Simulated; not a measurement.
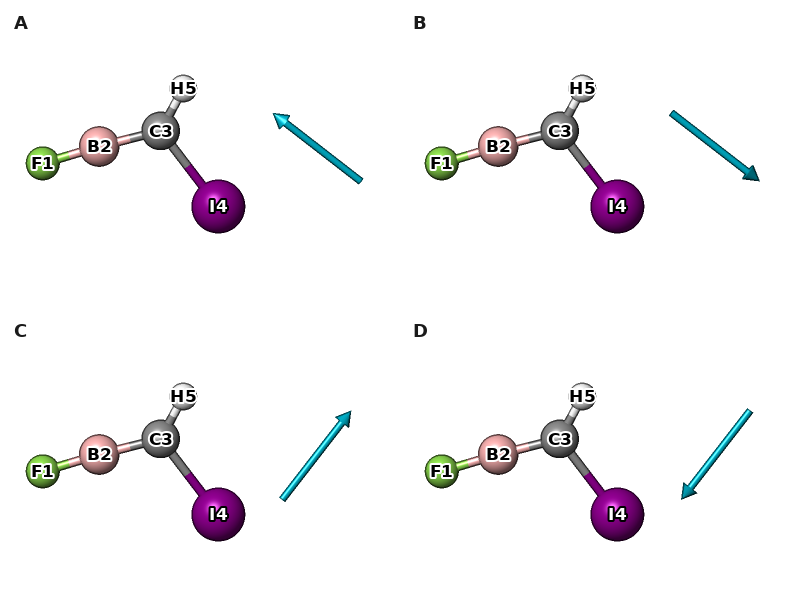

The same molecule four times, each with an arrow. The geometry was computed by an optimisation with PBE0-D4/def2-TZVP. No frequency run is at hand to confirm it as a minimum. Method: RKS PBE0-D4/def2-TZVP, core potentials on I.

### Which arrow points along the dipole moment, from the negative to the positive end?

A. The dipole moment is 1.33 D; it points from the side of I4 to the side of F1 (the outermost atoms at the two ends).

The PBE0-D4/def2-TZVP run behind this (5 atoms in its input) took 29 s of wall time on 2 threads of Arm Neoverse V1. The host was shared, so the time is rough. The program was a development build.
